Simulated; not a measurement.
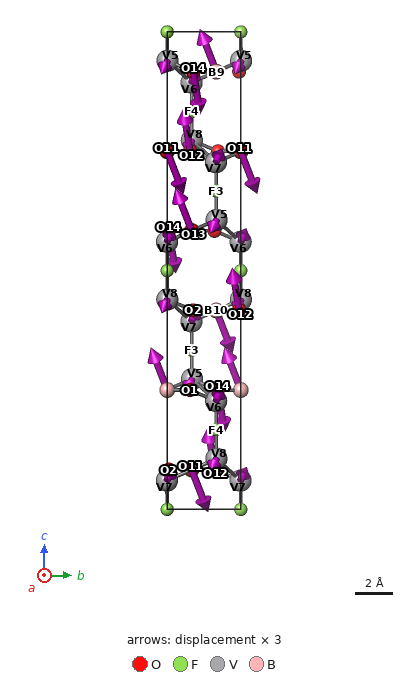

A relaxation of a crystal of V2BO3F (a generated structure, set up in C2/c). The starting structure is drawn; purple arrows show the displacements, magnified 3 times.

Style: ball-and-stick. Shown: the conventional cell (3 times the calculation's cell), along the a axis. Lengths and directions refer to the drawn axes.

The start is a swapped structure.

Level of theory: DFT, PAW plane waves, r2SCAN. Settings: plane-wave cutoff 500 eV; k-point mesh 5 × 5 × 2; occupations fermi dirac; smearing width 0.1 eV; no spin polarisation; atoms relaxed in a fixed cell; force threshold 0.03 eV/Å; at most 40 steps.

Which element moves most?

Oxygen: up to 0.90 Å, against 0.34 Å for vanadium.

What happened in the run?

The largest moves, 0.90 Å, are those of O11, O12, O13 and O14. O14 goes along [−2 1 −1]. Largest moves by element: O 0.90 Å, V 0.34 Å, B 0.09 Å. F stays in place. The cell doesn't change. Among the contacts that change: V5–V6 3.004 → 2.644 Å, V5–O14 1.738 → 2.046 Å, F3–V5 1.604 → 1.870 Å, V5–V6 (another image) 2.941 → 3.200 Å. Among the angles between lasting bonds that change: V7–O12–V8 118.6° → 83.1°, O13–V6–O14 107.9° → 139.7°, F4–V6–O14 108.7° → 81.9°. The space group stays C2/c (No. 15). The energy falls by 966 meV per atom in 12 accepted moves (13 points after the start). Largest force component: 7.1 eV/Å at the start, 0.0043 eV/Å at the end. 1 step only repeated the SCF at the same geometry. Cost: 3.1 min on 2 threads of Intel(R) Xeon(R) Platinum 8488C (Sapphire Rapids) (shared host), peak memory 1.1 GiB.
